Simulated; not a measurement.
Below: the electronic bands of Pt wire along [111], 7 atoms a period.

Level of theory: DFT PBE, plane waves, PAW; bands of a perfect wire; PAW set soft_1. Settings: cutoff 420 eV, 1×1×13 k-mesh, smearing width 0.05 eV, PAW set soft 1. The program's warnings: xc potential rough in thin density. Spin-orbit coupling is left out.

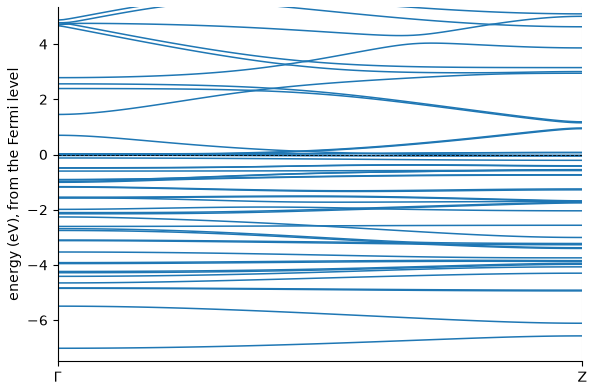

Electronic bands along the path.

Q: What does this show?

An even count of 126 valence electrons could fill 63 bands, but bands overlap in energy here, so the system is a metal. Of the bands kept, 2 cross the Fermi level on this path.

The electronic bands at the labelled points (eV, zero at the Fermi level):

| point | band 60 | band 61 | band 62 | band 63 | band 64 | band 65 | band 66 | band 67 |
| --- | --- | --- | --- | --- | --- | --- | --- | --- |
| Γ | -0.48 | -0.13 | -0.04 | -0.03 | -0.02 | 0.01 | 0.03 | 0.70 |
| Z | -0.41 | -0.21 | -0.06 | -0.03 | 0.07 | 0.07 | 0.94 | 0.96 |

Run time: 31 s on 4 threads of Arm Neoverse V2, shared host (SCF, bands and DOS, PBE, Pt, 7 atoms, k-mesh 1×1×13, cutoff 420 eV).

[Hosts, paths, dates, database ids (printed as entryN), source tags and the programs' standing remarks are cut or masked in the printed files.]
